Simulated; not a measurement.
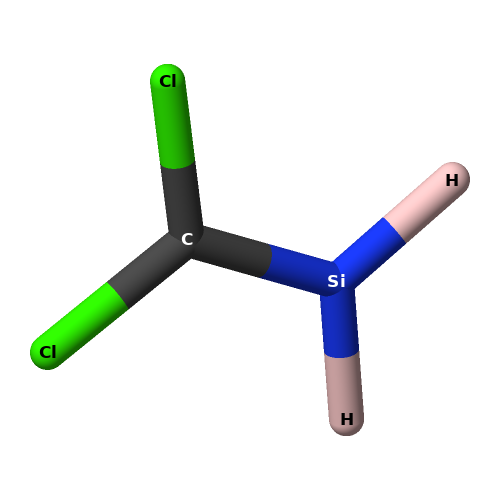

Simulated data, not a measurement (program: the program).

Count the atoms of each element.

Answer. CH2Cl2Si, 6 atoms: 1 carbon, 2 hydrogen, 2 chlorine and 1 silicon.

How many bonds of each kind are drawn?

Answer. 2 C–Cl, 2 Si–H, 1 C–Si. Sticks follow a distance rule.

Cost: the run behind this (6 atoms in its input) took 7 s of wall time on 2 threads of Arm Neoverse V2. The host was shared, so the time is rough. The program was a development build.
